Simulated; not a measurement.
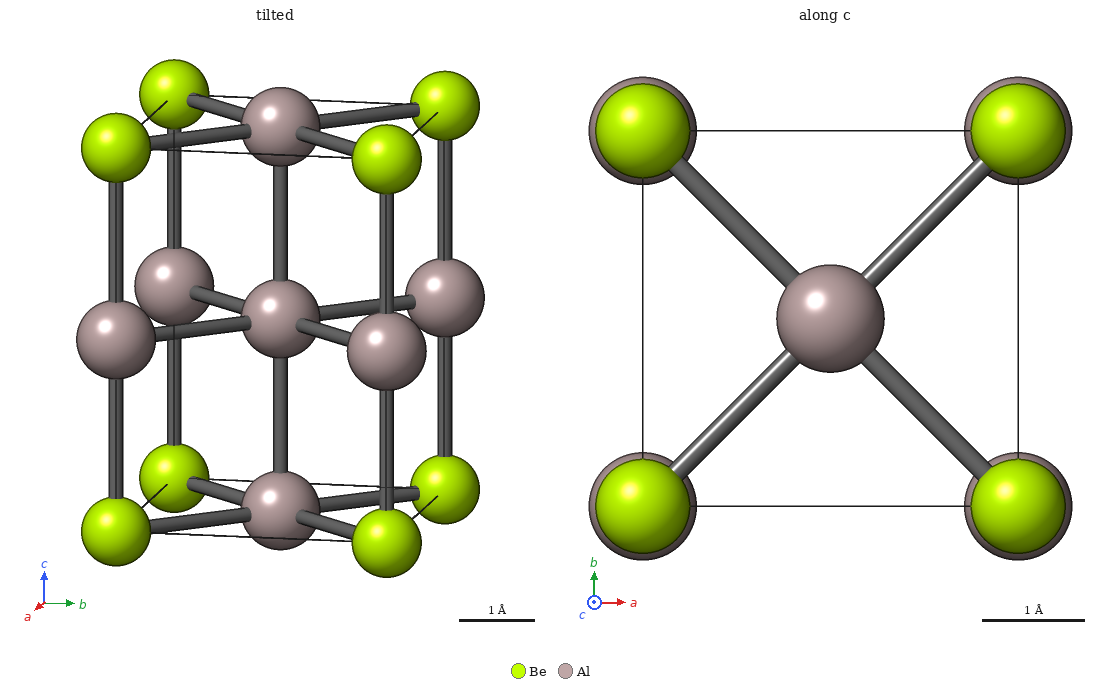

Crystal structure, ball-and-stick style, seen slightly off an axis and along the c axis. One conventional unit cell is framed, with atoms on its boundary repeated. Cell: a = 3.70 Å, b = 3.70 Å, c = 5.23 Å, α = 90.00°, β = 90.00°, γ = 90.00°.

Origin of the cell: a structure type filled with these elements by a generator (whether the compound takes this form wasn't checked). Earlier steps of the study may have refined or changed the cell and positions. It was run through an electronic-structure code as a DFT input.

> Caption:

The stoichiometry is BeAl$_{3}$. The atoms follow space group P4/mmm (No. 123); the Bravais lattice is primitive tetragonal. With Z = 1, the cell contains 1 Be, 3 Al. Neighbours within bonding distance: Be 6 and Al 6.

Computational set-up: DFT PBE, scalar-relativistic, plane waves, PAW, plane waves to 420 eV, the zone sampled with 12×12×10 points, Gaussian smearing of 0.1 eV, no spin polarisation.

> Is the electronic structure metallic or gapped?

A metal: bands cross the Fermi level.

> State the Bader charges by element.

Be -0.04 e; Al -0.06 to +0.06 e.

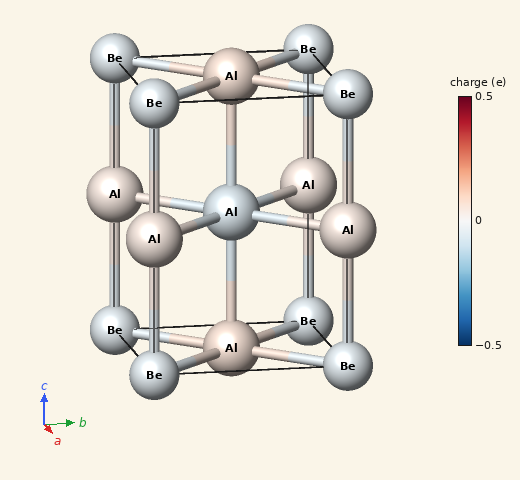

The atoms coloured by those charges. The run's cell of 4 atoms is drawn.

> Do the forces and the stress vanish for this geometry?

Yes. All forces vanish to within 0.01 eV/Å. The pressure is 0.0 GPa, close to zero.

Cost: the PBE single point behind this (4 atoms in its input) needed 42 s on one thread of Arm Neoverse V2, with a peak memory of 0.44 GiB. The command was `dft run input.yaml --threads 1 --pin off --max-ram 2048MiB --backend cpu --events-out ev --progress --plain --runs-dir out`. The host was shared with other jobs. The program was a development build.
